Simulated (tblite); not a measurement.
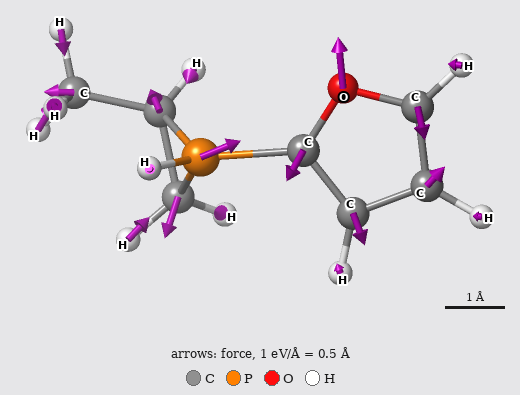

Starting geometry of C7H10OP (charge +1) with the computed forces as purple arrows. A ball-and-stick model, seen at a tilt.

All numbers below come from GFN2-xTB geometry optimisation, gas phase in tblite. 

**Is this structure relaxed? If not, where do the atoms go?**

It isn't relaxed: the largest force vector, on the O atom, is 1.82 eV/Å. The final displacements have little in common with the starting forces (cosine between the two patterns 0.20). Over 91 geometry steps the energy falls by 0.452 eV. The atom that moves furthest after the best rigid fit is an H atom (0.80 Å). By element the largest moves are H 0.80 Å, C 0.30 Å, O 0.14 Å, P 0.06 Å. Among the contacts that change: C–H 1.125 → 1.083 Å, C–O 1.324 → 1.356 Å, C–P 1.792 → 1.770 Å, C–P 1.802 → 1.822 Å. Among the angles between lasting bonds that change: P–C–O 127.5° → 116.1°, P–C–C 123.0° → 133.5°, P–C–H 122.5° → 114.0°. Among other motions, torsion angles change about C–C by about 35°. Cost: 0.71 s on 1 thread of Arm Neoverse V1 (shared host).
